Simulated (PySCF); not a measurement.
## Electronic structure of C5H7BrOSi in real space

| atom | x (Å) | y (Å) | z (Å) |
| --- | --- | --- | --- |
| C | 3.5406 | 0.1174 | -0.4062 |
| C | 2.3606 | 0.3409 | -0.3752 |
| Si | 0.5667 | 0.7694 | -0.4198 |
| Br | 0.3304 | 2.6377 | -1.5894 |
| C | -0.5987 | -0.6479 | -0.9110 |
| C | -1.6919 | -0.5004 | 0.1487 |
| C | -1.0243 | 0.0395 | 1.4148 |
| O | -0.0768 | 1.0155 | 1.0548 |
| H | 4.5717 | -0.0912 | -0.4165 |
| H | -1.0083 | -0.5995 | -1.9171 |
| H | -0.0918 | -1.6078 | -0.8092 |
| H | -2.4301 | 0.2290 | -0.1924 |
| H | -2.2055 | -1.4392 | 0.3559 |
| H | -0.5050 | -0.7638 | 1.9490 |
| H | -1.7419 | 0.5081 | 2.0919 |

Geometry: GFN2-xTB.

The calculation used wB97X-D/def2-SVPD, SCF density, gas phase in PySCF.

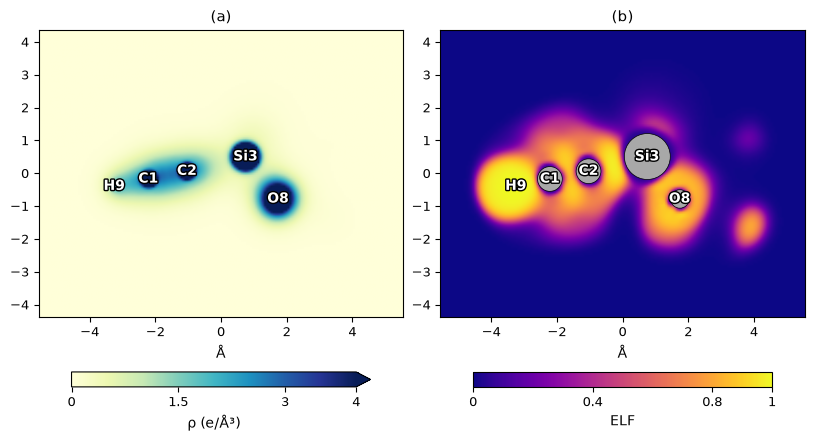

Figure 1. (a) electron density; (b) electron localisation function on the plane of atoms C2, Si3 and O8. Grey discs cover the atomic cores in the ELF map.

### What do the fields say about this system?

- The section cuts through C, Si, O and H sites.
- C–C (1.20 Å): the density is about 2.7 e/Å³ at the midpoint; the ELF peaks at about 0.85 between the atoms: a short, multiple covalent bond.
- Si–O (1.63 Å): the density is about 1.2 e/Å³ at the midpoint; the ELF peaks at about 0.90 between the atoms, as expected for a polar covalent bond.
- C–Si (1.84 Å): the density is about 0.96 e/Å³ at the midpoint; the ELF peaks at about 1 between the atoms, as expected for localised, covalent bonding.
- C–H (1.05 Å): ρ at the midpoint is about 2.1 e/Å³; the ELF climbs to about 1 towards the hydrogen, as it does in any bond to H; a covalent bond by its length.
- The ELF also peaks beside O8, away from the bonds: lone-pair regions.

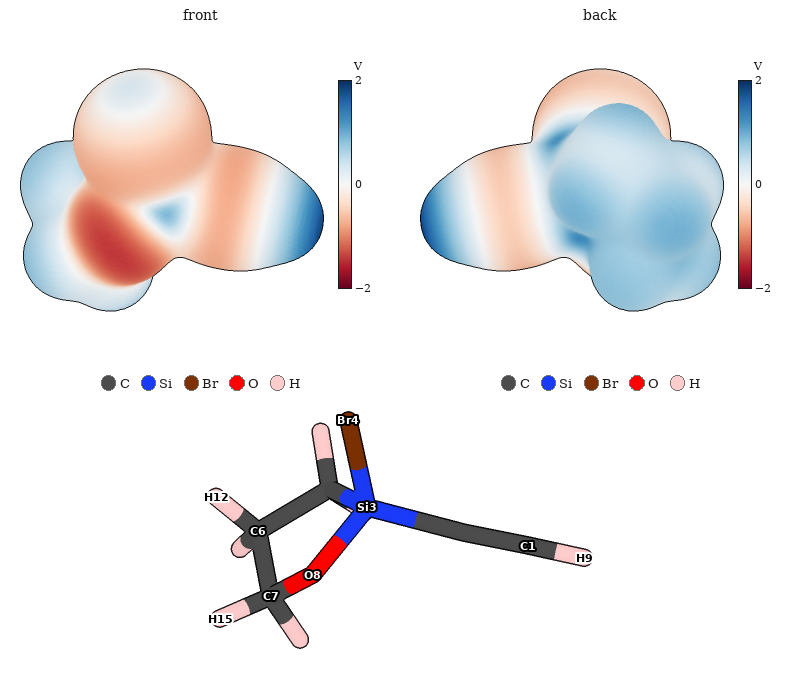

Figure 2. The electrostatic potential painted on the density surface at 0.002 e/bohr³, seen from the front and from behind; the colour scale runs from red (negative) to blue (positive). The bare structure is drawn below in the same view.

### Which sites attract a positive test charge, and which a negative one?

A positive charge is drawn to the negative regions and a negative charge to the positive ones. The most negative region (about −1.4 V) lies over O8, the most positive (about +1.8 V) over H9. Br4 shows a σ-hole: about +0.3 V at the tip opposite its bond, against about −0.6 V on its flanks. O8 is a likely acceptor of a hydrogen bond.

### What dipole moment does the calculation give?

Its dipole moment is 2.71 D.

The TDDFT wB97X-D/def2-SVPD run behind this (15 atoms in its input) took 79 s (wall time) on one thread of Arm Neoverse V2, with a peak memory of 1.1 GiB. The host was shared, so the time is rough.
